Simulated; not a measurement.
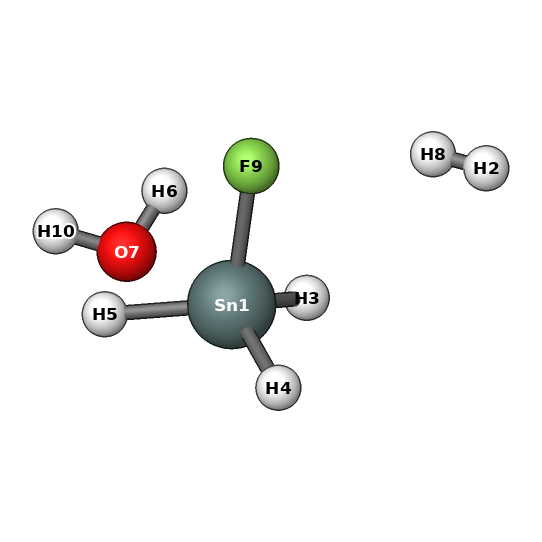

The questions are on Mulliken charges. Computed geometry: PBE0-D4/def2-TZVP optimisation. Level of theory: RKS PBE0-D4/def2-TZVP, core potentials on Sn.

Q: Which atom carries the highest charge (most positive or least negative)?

A: Sn1 (0.64 e).

Q: And the lowest?

A: O7 (−0.65 e).

Give the Mulliken charges atom by atom.

```json
{"atom": "Sn1", "value (e)": "0.64"}
{"atom": "H2", "value (e)": "−0.02"}
{"atom": "H3", "value (e)": "−0.06"}
{"atom": "H4", "value (e)": "−0.03"}
{"atom": "H5", "value (e)": "−0.05"}
{"atom": "H6", "value (e)": "0.35"}
{"atom": "O7", "value (e)": "−0.65"}
{"atom": "H8", "value (e)": "0.02"}
{"atom": "F9", "value (e)": "−0.53"}
{"atom": "H10", "value (e)": "0.33"}
```

Mulliken values depend strongly on the basis set and can even reverse the polarity of a bond.

The PBE0-D4/def2-TZVP run behind this (10 atoms in its input) took 51 s on 4 threads of Arm Neoverse V2. The command was `dft run in.yaml --threads 4 --pin off --events-out ev --progress --plain --max-ram 9574MiB`. The host was shared, so the time is rough. The program was a development build.
